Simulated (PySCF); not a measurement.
**C3H9N3Si2: density, localisation and related maps**

```xyz
17

N     3.7886    1.3725   -1.7414
C     2.6634    1.2916   -1.5208
C     1.3003    1.1590   -1.2203
C     0.7656    1.9519   -0.0223
Si    0.7773    0.0916    0.2947
Si   -1.1358   -1.1468    0.0888
N    -2.4444   -0.1983    0.6815
N    -0.8137   -2.5179    1.0930
H     0.6737    1.1489   -2.1047
H    -0.1623    2.4754   -0.2081
H     1.4943    2.5917    0.4569
H     1.9748   -0.2834    1.0519
H    -1.5694   -1.4822   -1.2780
H    -2.3508    0.2878    1.5579
H    -3.3890   -0.5312    0.5783
H    -1.5807   -3.1144    1.3607
H     0.0010   -3.0841    0.9219
```

Geometry: GFN2-xTB.

All numbers below come from PBE0/pcSseg-1, SCF density, gas phase, non-relativistic (PySCF 2.14.0).

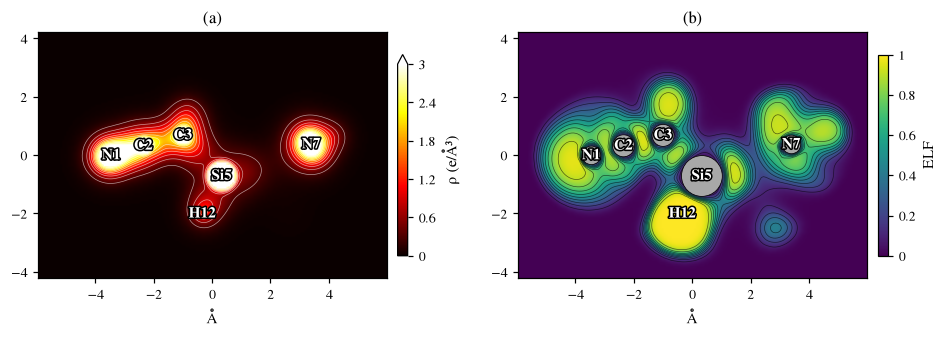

Figure 1. (a) electron density; (b) ELF on the plane of atoms C2, C3 and Si5. Grey discs cover the atomic cores in the ELF map.

Q: Interpret the plot.

A:
- Atoms in the plane: N, C, Si and H.
- C–N (1.15 Å): ρ is about 3.5 e/Å³ halfway; the ELF peaks at about 0.85 between the atoms (a short, multiple covalent bond).
- C–C (1.40 Å): ρ at the midpoint is about 2 e/Å³; the ELF peaks at about 0.95 between the atoms: a covalent bond.
- The ELF also peaks beside N1 and N7, away from the bonds: lone-pair regions.

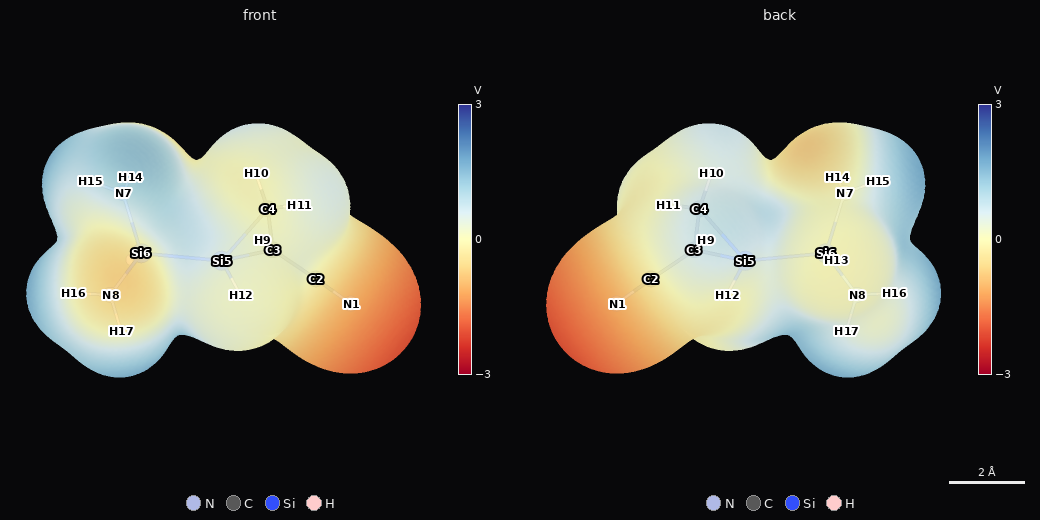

Figure 2. The molecular electrostatic potential painted on the density surface at 0.001 e/bohr³, seen from the front and from behind; red is negative and blue positive.

Q: Describe the electrostatic potential map.

A: The most negative region (about −2.0 V) lies over N1, the most positive (about +1.6 V) over H15, H16 and H17. N1 is a likely acceptor of a hydrogen bond.

The PBE0/pcSseg-1 NMR shielding run behind this (17 atoms in its input) took 71 s (wall time) on one thread of Arm Neoverse N1, with a peak memory of 0.91 GiB. The host was shared with other jobs, which can slow a run.
